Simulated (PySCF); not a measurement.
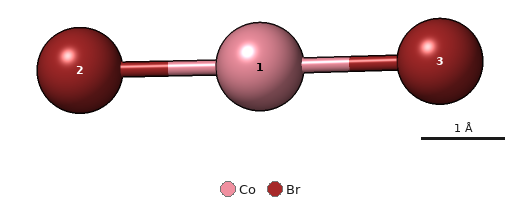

Figure 1. The structure as given in the input (ball-and-stick view, seen at a tilt; atoms are numbered from 1 in the order of the input). Sticks mark near contacts. Bond lengths as drawn: Br–Co 2.24 Å.

## EPR calculation of CoBr₂

- system: CoBr₂, multiplicity 4, SMILES [Br][Co][Br]
- method: UKS PBE0, def2-TZVP-core on Br Co, non-relativistic, mean-field spin-orbit, GIAO (PySCF 2.14.0)

The run did not end well. It belongs to a series of runs on one base structure; here: ligand (both): Cl to Br.

Input
```
{"job": {"kind": "epr"}, "charge": 0, "multiplicity": 4}
Co    -0.005320    -0.038510    -0.007271
Br     0.159941    -0.308678     2.206762
Br    -0.171031     0.249978    -2.219381
```

The first line tells a small driver script what to run in PySCF; the rest is the geometry in Å.

Hardware: 1 CPU thread, shared host.

Run as:
```bash
OMP_NUM_THREADS=1 python <driver script> task.json out
```

What the program printed
```
starts in def2-SVP, energy above the lowest (Eh): 0.00000 0.00007 0.00672 0.00674
UKS, coarse grid
  cycle   1  E = -6499.39189442  |g| = 3.20e+01
  cycle   2  E = -6426.53753571  |g| = 2.07e+01
  cycle   3  E = -6458.27058629  |g| = 1.68e+01
  cycle   4  E = -6524.83821606  |g| = 4.67e+00
  cycle   5  E = -6524.12801173  |g| = 2.89e+00
  cycle   6  E = -6486.43197422  |g| = 7.49e+00
  cycle   7  E = -6528.06489820  |g| = 2.15e+00
  cycle   8  E = -6525.30807467  |g| = 4.22e+00
  cycle   9  E = -6529.17369424  |g| = 2.05e+00
  cycle  10  E = -6530.11010758  |g| = 9.64e-01
[... 181 cycles left out ...]
  cycle 111  E = -6530.41450653  |g| = 3.99e-05
  cycle 112  E = -6530.41450650  |g| = 7.98e-05
  cycle 113  E = -6530.41450640  |g| = 1.77e-04
  cycle 114  E = -6530.41450641  |g| = 5.35e-05
  cycle 115  E = -6530.41450641  |g| = 4.52e-05
  cycle 116  E = -6530.41450644  |g| = 4.72e-05
  cycle 117  E = -6530.41450644  |g| = 4.05e-05
  cycle 118  E = -6530.41450643  |g| = 5.07e-05
  cycle 119  E = -6530.41450644  |g| = 3.97e-05
  cycle 120  E = -6530.41450645  |g| = 3.95e-05
E = -6530.41450645 Eh   <S^2> = 3.7609 (exact 3.7500)
```

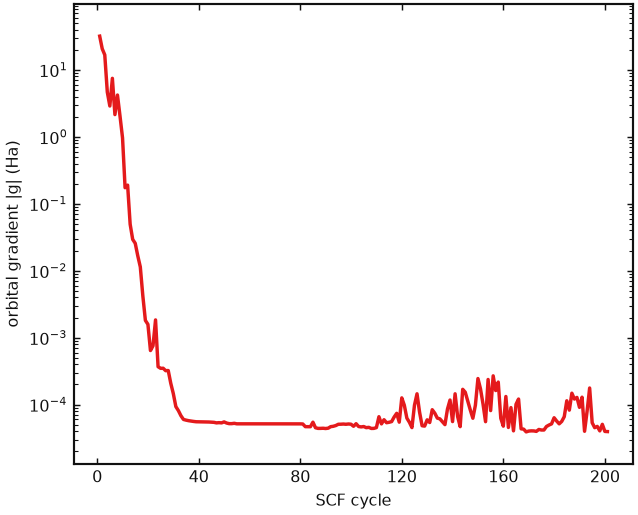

Figure 2. Convergence of the self-consistent field: orbital gradient |g| against the SCF cycle. All cycles printed in the log are drawn one after another.

Outcome

```json
{"quantity": "outcome", "value": "not converged"}
{"quantity": "total energy", "value": "−6530.414506 hartree"}
{"quantity": "⟨S²⟩", "value": "3.761"}
{"quantity": "wall time", "value": "17 min"}
{"quantity": "peak memory", "value": "0.71 GiB"}
```

Diagnosis

The run did not converge. At least one of its steps failed, so the values that rest on that step are not results.

Hardware used: one thread of Arm Neoverse N1. The machine was shared with other jobs.
